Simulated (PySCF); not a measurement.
## Run report: Si$_{3}$AsH$_{9}$ (charge −1), EPR calculation

- system: Si$_{3}$AsH$_{9}$, charge −1, multiplicity 2
- method: UKS BHandHLYP, IGLO-III on Si, def2-TZVP-core on As, pcH-1 on H, non-relativistic, mean-field spin-orbit, GIAO (PySCF 2.14.0)

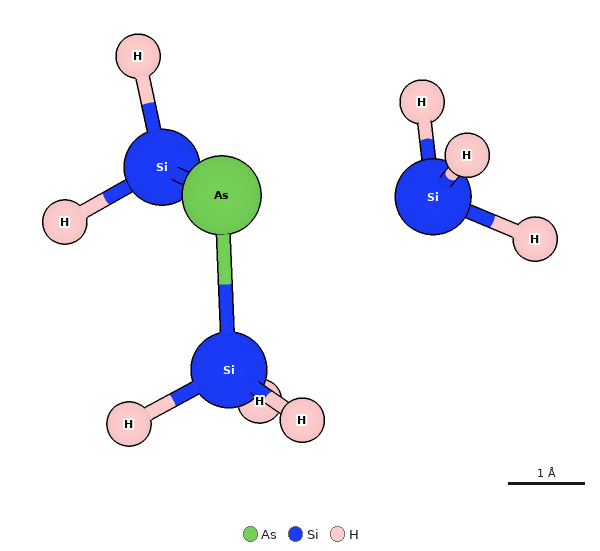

*The input geometry (ball-and-stick view, seen at a tilt). Sticks are drawn by distance; a stretched bond gets none, so the picture shows separate pieces.*

Bond lengths as drawn: As–Si 2.32 to 2.33 Å and H–Si 1.50 to 1.55 Å.

Key numbers:

| quantity | value |
| --- | --- |
| outcome | converged |
| total energy | −3109.783775 hartree |
| ⟨S²⟩ | 0.760 |
| isotropic g | 2.0043 |
| hardware | 1 CPU thread, shared host |
| wall time | 3.4 min |
| peak memory | 0.94 GiB |

The input:
```
{"job": {"kind": "epr", "xc": "BHandHLYP"}, "charge": -1, "multiplicity": 2}
As    -0.256593     0.023441     1.487489
Si    -0.654516     1.930772     0.224376
Si    -1.497011    -1.271837     0.000062
Si     2.017761    -0.803887    -0.101136
H     -2.109578     2.277331     0.013363
H     -0.061138     1.907164    -1.161054
H     -0.066402     3.140812     0.903719
H     -2.984677    -1.263585     0.280913
H     -1.384370    -0.883085    -1.449558
H     -1.102442    -2.720297     0.092547
H      2.628708     0.584760    -0.109696
H      2.680162    -1.473536     1.088948
H      2.800121    -1.465538    -1.262733
```

The first line tells a small driver script what to run in PySCF; the rest is the geometry in Å.

Launched with:
```bash
OMP_NUM_THREADS=1 python <driver script> task.json out
```

Output:
```
UKS, coarse grid
  cycle   1  E = -3109.74180257  |g| = 1.08e+00
  cycle   2  E = -3109.77157077  |g| = 3.19e-01
  cycle   3  E = -3109.78151554  |g| = 1.20e-01
  cycle   4  E = -3109.78368422  |g| = 1.08e-02
  cycle   5  E = -3109.78375969  |g| = 4.05e-03
  cycle   6  E = -3109.78378104  |g| = 1.62e-03
  cycle   7  E = -3109.78378573  |g| = 7.76e-04
UKS, final grid
  cycle   1  E = -3109.78377490  |g| = 5.76e-04
  cycle   2  E = -3109.78377508  |g| = 5.97e-04
  cycle   3  E = -3109.78377527  |g| = 1.18e-04
  cycle   4  E = -3109.78377532  |g| = 7.04e-05
  cycle   5  E = -3109.78377534  |g| = 1.12e-05
  cycle   6  E = -3109.78377534  |g| = 5.43e-06
E = -3109.78377534 Eh   <S^2> = 0.7596 (exact 0.7500)
g shifts (ppm)      1          2          3
  rmc          -158       -158       -158
  gc             32         10         38
  oz_so       -3104        263       9304
  total       -3229        115       9185
hyperfine (MHz)  atom isotope    a_iso     a_fc   dipolar eigenvalues
    0  75As     181.08     194.99    -98.42    -92.89    191.31
    1  29Si      11.39      11.05     -2.23      0.67      1.56
    2  29Si     -28.87     -28.88     -1.34     -0.20      1.53
    3  29Si    -787.11    -787.82    -89.28     36.80     52.48
    4    1H      10.17      10.19     -1.47     -0.45      1.92
    5    1H       8.12       8.11     -1.92     -0.67      2.59
    6    1H      -1.50      -1.49     -1.47     -0.55      2.02
    7    1H      -5.59      -5.58     -1.34     -0.39      1.73
    8    1H      -1.51      -1.55     -2.32     -0.86      3.18
    9    1H      -0.93      -0.97     -2.16     -0.83      3.00
   10    1H     -15.24     -15.25     -4.98     -1.91      6.89
   11    1H     -12.79     -12.80     -4.93     -1.91      6.84
   12    1H     174.23     174.22     -5.21      0.27      4.93
```

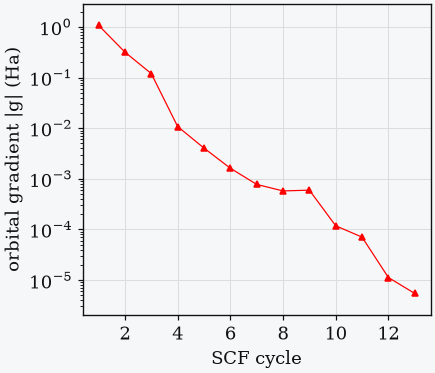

*Convergence of the self-consistent field: orbital gradient |g| against the SCF cycle.*

All cycles printed in the log are drawn one after another.

Hardware: one thread of Arm Neoverse V1. The machine was shared with other jobs.
